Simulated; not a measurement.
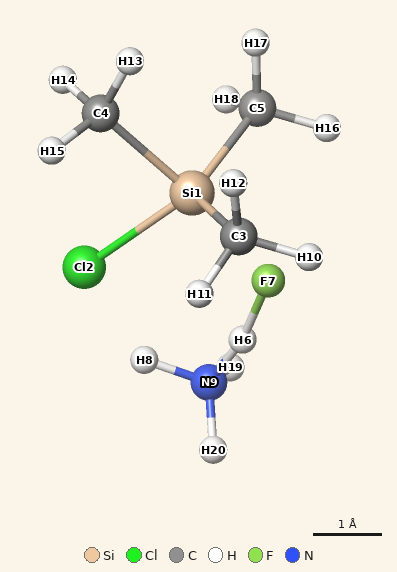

This is the input geometry for a relaxation of C$_{3}$H$_{13}$ClFNSi (started from a transition state, displaced along its imaginary mode). A ball-and-stick model, seen from a free direction.

Method: RKS PBE0-D4/def2-TZVP.

The input:
```yaml
crystal:
  periodic: [false, false, false]
  atoms:
    - {symbol: Si, position_ang: [-0.513548, 0.218771, 0.115739]}
    - {symbol: Cl, position_ang: [1.223464, 1.474110, -0.186716]}
    - {symbol: C, position_ang: [-1.622367, -0.143474, -1.365795]}
    - {symbol: C, position_ang: [-1.422940, 1.799369, 0.780395]}
    - {symbol: C, position_ang: [-0.634957, -0.846276, 1.666685]}
    - {symbol: H, position_ang: [1.881353, -1.073315, -0.793758]}
    - {symbol: F, position_ang: [0.610428, -1.179010, -0.570182]}
    - {symbol: H, position_ang: [2.899801, 0.176922, -0.603707]}
    - {symbol: N, position_ang: [2.993269, -0.822018, -0.846650]}
    - {symbol: H, position_ang: [-1.626767, -1.203978, -1.634299]}
    - {symbol: H, position_ang: [-1.306714, 0.436697, -2.243365]}
    - {symbol: H, position_ang: [-2.645455, 0.172286, -1.121618]}
    - {symbol: H, position_ang: [-2.465829, 1.584455, 1.044289]}
    - {symbol: H, position_ang: [-0.931302, 2.208593, 1.669936]}
    - {symbol: H, position_ang: [-1.428933, 2.596158, 0.028723]}
    - {symbol: H, position_ang: [-0.588841, -1.909494, 1.442642]}
    - {symbol: H, position_ang: [-1.561141, -0.628027, 2.200889]}
    - {symbol: H, position_ang: [0.186900, -0.605187, 2.342614]}
    - {symbol: H, position_ang: [3.555611, -1.327322, -0.151532]}
    - {symbol: H, position_ang: [3.397867, -0.929259, -1.774290]}
basis:
  gaussian: {orbitals: def2-TZVP}
hamiltonian: {xc: pbe0, dispersion: d4}
relax: {f_tol: 0.005, max_steps: 200}
```

Launched with:
```bash
dft run in.yaml --threads 4 --pin off --events-out ev --progress --plain --max-ram 66560MiB --backend cuda --devices 0, --max-vram 37GiB
```

What does the optimiser find from here?

Over 26 geometry steps the energy falls by 0.957 eV. The largest force component goes from 1.2 to 0.0038 eV/Å. The atom that moves furthest after the best rigid fit is F7 (1.44 Å). By element the largest moves are F 1.44 Å, H 1.08 Å, Si 0.62 Å, C 0.56 Å, N 0.33 Å, Cl 0.31 Å. Among the contacts that change: Si1–F7 1.920 → 3.868 Å, H6–N9 1.141 → 1.579 Å, H6–F7 1.295 → 0.978 Å, Si1–C4 1.941 → 1.863 Å. Bonds break: H6–N9 (1.14 → 1.58 Å). Bond angles that change, for instance: Cl2–Si1–C4 87.2° → 105.1°, C3–Si1–C4 98.6° → 112.3°, Cl2–Si1–C5 119.6° → 107.2°. The run took about 50 s of wall time on a shared GPU.

The structure at the end:

```xyz
20

Si   -0.7407    0.7463    0.3552
Cl    1.1372    1.6539    0.0547
C    -1.2854    0.0588   -1.2810
C    -1.8527    2.1162    0.9526
C    -0.5100   -0.5813    1.6323
H     1.6894   -2.0539   -0.8968
F     0.8682   -2.5757   -0.8015
H     2.6330   -0.1806   -0.7270
N     2.9470   -1.1054   -1.0093
H    -0.6423   -0.7747   -1.5723
H    -1.2687    0.8224   -2.0615
H    -2.3082   -0.3217   -1.1982
H    -2.8596    1.7295    1.1358
H    -1.4794    2.5472    1.8841
H    -1.9249    2.9153    0.2115
H     0.1007   -1.3915    1.2277
H    -1.4829   -1.0012    1.9061
H    -0.0421   -0.1889    2.5376
H     3.7080   -1.3771   -0.3991
H     3.3130   -1.0376   -1.9509
```

After the run, drawn alike:

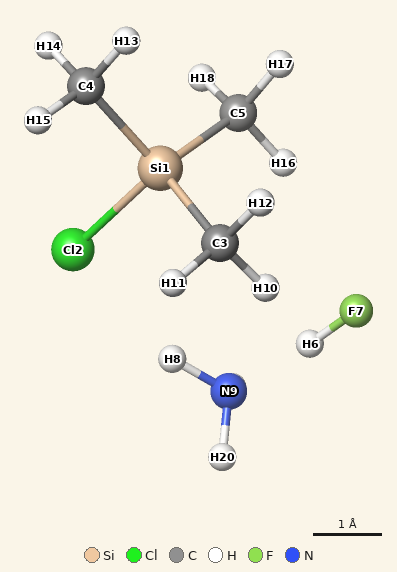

Hardware: one NVIDIA H100 GPU, with 4 threads of AMD EPYC 7R13. The host and GPU were shared, and the program was a development build.
